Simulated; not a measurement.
# Geometry relaxation of Si3H10O (part 1 of 2)

System: Si3H10O.
Method: UKS BLYP/def2-SVP.

The input holds or restrains some coordinates. It belongs to a series of runs on one base structure; here: pulled along the bonds that form and break, towards end B.

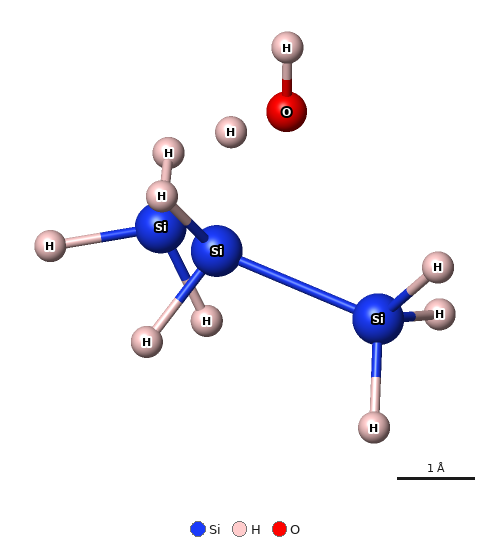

The starting structure (ball-and-stick view, seen at a tilt). Bond lengths as drawn: H–O 0.96 Å, H–Si 1.46 to 1.50 Å and Si–Si 2.30 Å.

**The input**
```yaml
crystal:
  periodic: [false, false, false]
  atoms:
    - { symbol: Si, position_ang: [-0.1327, -0.8275, 0.3905] }
    - { symbol: Si, position_ang: [-0.1461, 1.5869, 1.3498] }
    - { symbol: H, position_ang: [-1.4234, -0.9272, 1.1423] }
    - { symbol: H, position_ang: [0.5814, -1.8924, 1.1051] }
    - { symbol: Si, position_ang: [-0.7259, -0.9796, -1.8277] }
    - { symbol: H, position_ang: [1.2913, 0.7201, 0.5208] }
    - { symbol: O, position_ang: [1.7384, -0.2032, -0.2409] }
    - { symbol: H, position_ang: [0.7254, 2.7714, 1.4637] }
    - { symbol: H, position_ang: [-0.5525, 1.3281, 2.7306] }
    - { symbol: H, position_ang: [-1.3256, 2.0848, 0.6403] }
    - { symbol: H, position_ang: [-0.677, 0.3165, -2.5126] }
    - { symbol: H, position_ang: [-2.0935, -1.4826, -1.99] }
    - { symbol: H, position_ang: [0.1316, -1.8888, -2.5928] }
    - { symbol: H, position_ang: [2.6088, -0.6066, -0.1792] }
magnetization:
  spin_polarized: true
basis:
  gaussian: { orbitals: def2-SVP }
hamiltonian:
  xc: blyp
relax:
  f_tol: 0.15
  max_steps: 25
  restrain:
    - { distance: [0, 6], at: 1.77, k: 30.0 }
    - { distance: [5, 1], at: 1.42, k: 30.0 }
    - { distance: [0, 1], at: 3.52, k: 30.0 }
    - { distance: [5, 6], at: 2.27, k: 30.0 }
```

Machine: 4 threads of Arm Neoverse N1, 16 GiB of memory available, shared host.

Launch command:
```bash
dft run input.yaml --threads 4 --pin off --max-ram 5120MiB --backend cpu --events-out ev --progress --plain --runs-dir out
```

**Output**
```
The last accepted step is kept in [file] (removed where the run ends without a failure and the disk answers)
Engine: dft, aarch64-unknown-linux-gnu
Functional definition: BLYP
  parameter beta = 0.0042
  parameter a = 0.04918
  parameter b = 0.132
  parameter c = 0.2533
  parameter d = 0.349
  exchange = b88_x(beta = beta)
  correlation = lyp_c(a = a, b = b, c = c, d = d)
1311 factors; their error is unknown
mean field evaluation 1: about -25823.1875 eV, gradient 3.9e1 eV
mean field evaluation 2: about -25777.8393 eV, gradient 1.1e2 eV
mean field evaluation 4: about -25829.2051 eV, gradient 6.3e0 eV
mean field evaluation 8: about -25829.5122 eV, gradient 2.0e-1 eV
mean field evaluation 16: about -25829.4081 eV, gradient 1.4e-4 eV
mean field -25829.40812713 eV, -949.2132408705 hartree, gradient 1.6e-5 eV, S^2 0.000000; 0 other end points of the search recorded, 0 dependent functions left out
the calculation of the forces begins
reference -25829.40854920 eV, -949.2132563812 hartree; 30, 30 occupied and 88, 88 virtual orbitals, 1311 factors
relax step   1: F+E_penalty+E_count = -25829.40812713 eV  Δ(F+E_penalty+E_count) = +0.000e0 eV  max|allowed force component| = 2.297e0 eV/Å  E_restraint = 31.94528644 eV  max|allowed force component, restraints' pulls added| = 2.608e1 eV/Å  Δτ_max = 0.0000 Å  (31 SCF iters, accepted)
  distance Si 0 - O 6 = 2.0711 Å
  distance H 5 - Si 1 = 1.8721 Å
  distance Si 0 - Si 1 = 2.5980 Å
  distance H 5 - O 6 = 1.2777 Å
these checks for a lower state are left out or cut short: starts, cluster_reference, orbital_swaps, neighbouring_geometries, increment
1311 factors; their error is unknown
mean field -25828.92821710 eV, -949.1956045022 hartree, gradient 2.0e-5 eV, S^2 0.000000; 0 other end points of the search recorded, 0 dependent functions left out
[... from here on the field's lines of each further geometry are left out, up to the last ...]
relax step   2: F+E_penalty+E_count = -25828.92821710 eV  Δ(F+E_penalty+E_count) = +4.799e-1 eV  max|allowed force component| = 2.212e0 eV/Å  E_restraint = 16.21911995 eV  max|allowed force component, restraints' pulls added| = 1.924e1 eV/Å  Δτ_max = 0.1948 Å  (35 SCF iters, accepted)
relax step   3: F+E_penalty+E_count = -25828.95426184 eV  Δ(F+E_penalty+E_count) = -2.604e-2 eV  max|allowed force component| = 3.494e0 eV/Å  E_restraint = 6.21141151 eV  max|allowed force component, restraints' pulls added| = 1.087e1 eV/Å  Δτ_max = 0.1949 Å  (35 SCF iters, accepted)
relax step   4: F+E_penalty+E_count = -25829.61635905 eV  Δ(F+E_penalty+E_count) = -6.621e-1 eV  max|allowed force component| = 3.142e0 eV/Å  E_restraint = 0.62485217 eV  max|allowed force component, restraints' pulls added| = 3.142e0 eV/Å  Δτ_max = 0.1958 Å  (34 SCF iters, accepted)
relax step   5: F+E_penalty+E_count = -25830.76994077 eV  Δ(F+E_penalty+E_count) = -1.154e0 eV  max|allowed force component| = 1.905e0 eV/Å  E_restraint = 0.03449729 eV  max|allowed force component, restraints' pulls added| = 1.525e0 eV/Å  Δτ_max = 0.1946 Å  (30 SCF iters, accepted)
relax step   6: F+E_penalty+E_count = -25831.39974137 eV  Δ(F+E_penalty+E_count) = -6.298e-1 eV  max|allowed force component| = 7.501e-1 eV/Å  E_restraint = 0.02121907 eV  max|allowed force component, restraints' pulls added| = 7.501e-1 eV/Å  Δτ_max = 0.1946 Å  (28 SCF iters, accepted)
relax step   7: F+E_penalty+E_count = -25831.74414190 eV  Δ(F+E_penalty+E_count) = -3.444e-1 eV  max|allowed force component| = 9.745e-1 eV/Å  E_restraint = 0.02503810 eV  max|allowed force component, restraints' pulls added| = 3.728e-1 eV/Å  Δτ_max = 0.1949 Å  (27 SCF iters, accepted)
relax step   8: F+E_penalty+E_count = -25831.93572543 eV  Δ(F+E_penalty+E_count) = -1.916e-1 eV  max|allowed force component| = 1.240e0 eV/Å  E_restraint = 0.03649292 eV  max|allowed force component, restraints' pulls added| = 3.215e-1 eV/Å  Δτ_max = 0.1935 Å  (28 SCF iters, accepted)
relax step   9: F+E_penalty+E_count = -25832.02931774 eV  Δ(F+E_penalty+E_count) = -9.359e-2 eV  max|allowed force component| = 1.044e0 eV/Å  E_restraint = 0.03183901 eV  max|allowed force component, restraints' pulls added| = 2.299e-1 eV/Å  Δτ_max = 0.2000 Å  (27 SCF iters, accepted)
relax step  10: F+E_penalty+E_count = -25832.07855493 eV  Δ(F+E_penalty+E_count) = -4.924e-2 eV  max|allowed force component| = 9.264e-1 eV/Å  E_restraint = 0.03734793 eV  max|allowed force component, restraints' pulls added| = 1.667e-1 eV/Å  Δτ_max = 0.2000 Å  (28 SCF iters, accepted)
relax step  11: F+E_penalty+E_count = -25832.07505360 eV  Δ(F+E_penalty+E_count) = +3.501e-3 eV  max|allowed force component| = 1.123e0 eV/Å  E_restraint = 0.02989678 eV  max|allowed force component, restraints' pulls added| = 3.042e-1 eV/Å  Δτ_max = 0.1051 Å  (28 SCF iters, accepted)
relax step  12: F+E_penalty+E_count = -25832.08361231 eV  Δ(F+E_penalty+E_count) = -8.559e-3 eV  max|allowed force component| = 1.014e0 eV/Å  E_restraint = 0.03125558 eV  max|allowed force component, restraints' pulls added| = 1.954e-1 eV/Å  Δτ_max = 0.0681 Å  (29 SCF iters, accepted)
relax step  13: F+E_penalty+E_count = -25832.09308219 eV  Δ(F+E_penalty+E_count) = -9.470e-3 eV  max|allowed force component| = 9.505e-1 eV/Å  E_restraint = 0.03230768 eV  max|allowed force component, restraints' pulls added| = 2.069e-1 eV/Å  Δτ_max = 0.1435 Å  (28 SCF iters, accepted)
relax step  14: F+E_penalty+E_count = -25832.10436520 eV  Δ(F+E_penalty+E_count) = -1.128e-2 eV  max|allowed force component| = 9.030e-1 eV/Å  E_restraint = 0.04255451 eV  max|allowed force component, restraints' pulls added| = 4.553e-1 eV/Å  Δτ_max = 0.1954 Å  (28 SCF iters, accepted)
relax step  15: F+E_penalty+E_count = -25832.10141679 eV  Δ(F+E_penalty+E_count) = +2.948e-3 eV  max|allowed force component| = 8.437e-1 eV/Å  E_restraint = 0.03434404 eV  max|allowed force component, restraints' pulls added| = 1.741e-1 eV/Å  Δτ_max = 0.0476 Å  (29 SCF iters, accepted)
the calculation of the forces begins
reference -25832.10184395 eV, -949.3122331376 hartree; 30, 30 occupied and 88, 88 virtual orbitals, 1311 factors
relax step  16: F+E_penalty+E_count = -25832.10141224 eV  Δ(F+E_penalty+E_count) = +4.550e-6 eV  max|allowed force component| = 8.985e-1 eV/Å  E_restraint = 0.03187874 eV  max|allowed force component, restraints' pulls added| = 1.258e-2 eV/Å  Δτ_max = 0.0502 Å  (29 SCF iters, accepted)
  distance Si 0 - O 6 = 1.7388 Å
  distance H 5 - Si 1 = 1.4496 Å
  distance Si 0 - Si 1 = 3.5348 Å
  distance H 5 - O 6 = 2.2773 Å
1311 factors; their error is unknown
mean field evaluation 128: about -25832.2058 eV, gradient 1.0e-1 eV
```

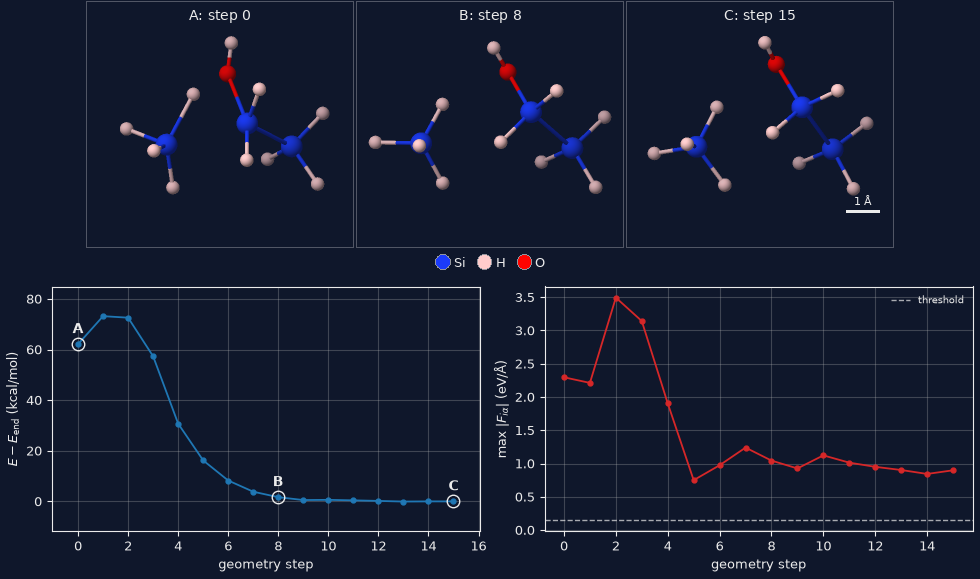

Frames of the restrained relaxation (ball-and-stick view, seen at a tilt) above the curves, on which the letters mark them (the first geometry is step 0 here and step 1 in the log).

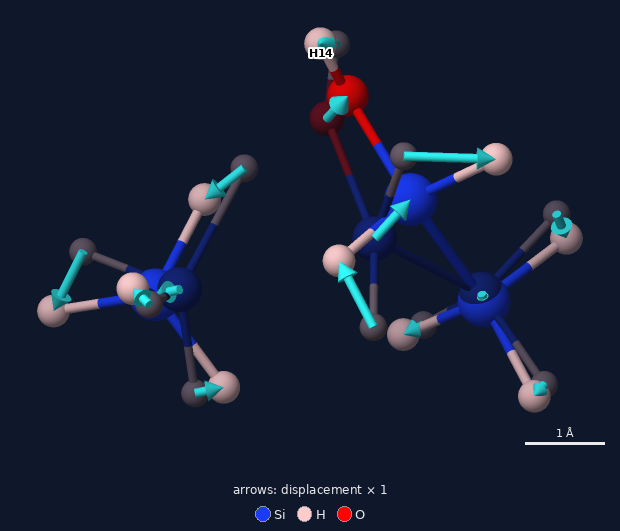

Start (faint) and end (solid) with the displacements as teal arrows, at true length (ball-and-stick view, seen at a tilt). The two geometries are laid on each other by the best rigid fit. After 15 geometry steps the energy has fallen by 62.1 kcal/mol. Largest force component: 2.3 eV/Å at the start, 0.9 eV/Å at the end. H4 moves most after the best rigid fit: 1.19 Å. Largest moves by element: H 1.19 Å, Si 0.68 Å, O 0.58 Å. Among the contacts that change: Si2–H6 1.872 → 1.450 Å, Si1–O7 2.071 → 1.739 Å, Si1–Si5 2.301 → 2.364 Å, Si1–H4 1.468 → 1.508 Å. New bonds form: Si2–H6 (1.87 → 1.45 Å). Among the angles that change: H3–Si1–O7 162.2° → 112.7°, H4–Si1–O7 85.8° → 110.0°, H6–Si2–H8 87.3° → 110.1°. (Atoms are counted from 1 in the order of the input.)

```
mean field -25832.10141224 eV, -949.3122172726 hartree, gradient 1.1e-5 eV, S^2 0.000000; 1 other end points of the search recorded, 0 dependent functions left out
the calculation of the forces begins
reference -25832.10184395 eV, -949.3122331376 hartree; 30, 30 occupied and 88, 88 virtual orbitals, 1311 factors
Total energy: -25832.10184395 eV, -949.3122331376 hartree
Atom 0 at     0.262733    -1.341997     0.160165 Å, force     0.898541    -0.074100    -0.220642 eV/Å
Atom 1 at    -0.083436     2.000797     1.256081 Å, force    -0.720961     0.834413     0.517102 eV/Å
Atom 2 at    -0.481098    -0.759116     1.329379 Å, force     0.001743    -0.003150    -0.004494 eV/Å
Atom 3 at     0.326064    -2.826611     0.419457 Å, force    -0.006231    -0.001628    -0.008461 eV/Å
Atom 4 at    -0.804116    -0.943579    -1.911727 Å, force     0.004644     0.005851     0.008168 eV/Å
Atom 5 at     1.042251     1.324441     0.642277 Å, force     0.602173    -0.226288    -0.318064 eV/Å
Atom 6 at     1.869525    -0.697365    -0.001272 Å, force    -0.774663    -0.533856     0.028254 eV/Å
Atom 7 at     0.153871     3.484807     1.274821 Å, force    -0.003928     0.003570    -0.004963 eV/Å
Atom 8 at    -0.262237     1.534673     2.670956 Å, force    -0.003313     0.002152     0.000977 eV/Å
Atom 9 at    -1.343985     1.735319     0.488711 Å, force     0.000821    -0.005623    -0.001723 eV/Å
Atom 10 at    -0.778796     0.509954    -2.281685 Å, force    -0.001650    -0.007476     0.000104 eV/Å
Atom 11 at    -2.233761    -1.399831    -1.823352 Å, force     0.003509     0.002659     0.002959 eV/Å
Atom 12 at    -0.115100    -1.734416    -2.986260 Å, force    -0.000101     0.004013     0.003466 eV/Å
Atom 13 at     2.448285    -0.887175     0.762350 Å, force    -0.000583    -0.000538    -0.002685 eV/Å
Dipole moment:     0.102117    -0.181909     0.182419 e Å
```

**Trajectory as extended XYZ (Å, eV, eV/Å), 16 frames, from step=1 to step=16**
```
14
Properties=species:S:1:pos:R:3:forces:R:3 step=1 energy=-25829.40813
Si   -0.1327   -0.8275    0.3905    0.5112   0.1735   0.3242
Si   -0.1461    1.5869    1.3498   -0.2991  -0.2621   0.1060
H    -1.4234   -0.9272    1.1423   -0.4986   0.3848   0.2430
H     0.5814   -1.8924    1.1051    0.2286  -0.6385   0.2255
Si   -0.7259   -0.9796   -1.8277   -0.1262  -0.1259  -0.2069
H     1.2913    0.7201    0.5208    0.8953  -1.7140  -1.1919
O     1.7384   -0.2032   -0.2409   -1.5331   2.2966   0.4062
H     0.7254    2.7714    1.4637    0.6550   0.4083  -0.1376
H    -0.5525    1.3281    2.7306   -0.1440  -0.2517   0.7025
H    -1.3256    2.0848    0.6403   -0.5729   0.1582  -0.4622
H    -0.6770    0.3165   -2.5126    0.0796   0.6443  -0.1779
H    -2.0935   -1.4826   -1.9900   -0.6980  -0.2313  -0.0005
H     0.1316   -1.8888   -2.5928    0.5443  -0.4236  -0.2492
H     2.6088   -0.6066   -0.1792    0.9580  -0.4186   0.4189
14
Properties=species:S:1:pos:R:3:forces:R:3 step=2 energy=-25828.92822
Si   -0.0863   -0.9616    0.3151    0.9235   1.1391   0.4324
Si   -0.1039    1.6972    1.3798   -0.8532  -1.6795  -0.2231
H    -1.4166   -0.9246    1.1370    0.5267   0.6974  -0.1358
H     0.5916   -1.9111    1.1135    0.5564  -1.7029   0.7571
Si   -0.7285   -0.9826   -1.8375   -0.1624  -0.3514  -0.9353
H     1.1838    0.8424    0.6278   -1.0239  -0.7273  -0.2148
O     1.7164   -0.2981   -0.2971   -1.6162   1.3826   0.0274
H     0.7439    2.7938    1.4648    1.3908   2.2121   0.2477
H    -0.5523    1.3279    2.7362    0.0415  -0.1830   0.4443
H    -1.3275    2.0871    0.6378   -0.1536   0.0307  -0.3651
H    -0.6763    0.3220   -2.5140    0.0943   0.5818  -0.0289
H    -2.0999   -1.4847   -1.9901   -0.6785  -0.1969  -0.0051
H     0.1366   -1.8928   -2.5954    0.4468  -0.3899  -0.3353
H     2.6192   -0.6148   -0.1779    0.5078  -0.8128   0.3344
14
Properties=species:S:1:pos:R:3:forces:R:3 step=3 energy=-25828.95426
Si   -0.0270   -1.0628    0.2494    1.2983   1.6096   0.3403
Si   -0.0812    1.7825    1.4101   -1.5850  -2.2631  -0.2080
H    -1.4011   -0.9142    1.1318    1.2305   0.7783  -0.4568
H     0.5993   -1.9364    1.1251    0.7249  -2.3006   1.2207
Si   -0.7303   -0.9878   -1.8519   -0.2370  -0.4580  -1.3716
H     1.0809    0.9707    0.7324   -1.3304  -0.4107   0.1551
O     1.6958   -0.4099   -0.3643   -2.1493   0.3295  -0.4563
H     0.7613    2.8285    1.4705    1.8746   3.4938   0.5208
H    -0.5509    1.3261    2.7402    0.1568  -0.1036   0.3109
H    -1.3264    2.0865    0.6343    0.1628  -0.0345  -0.2645
H    -0.6751    0.3277   -2.5131    0.1083   0.5367   0.0610
H    -2.1069   -1.4865   -1.9903   -0.6354  -0.1696   0.0060
H     0.1408   -1.8971   -2.6002    0.3650  -0.3955  -0.4855
H     2.6211   -0.6273   -0.1742    0.0159  -0.6123   0.6279
```

Run time: the BLYP/def2-SVP relaxation behind this (14 atoms in its input) took 57 s (wall time) on 4 threads of Arm Neoverse N1. The machine was shared, and the program was a development build.
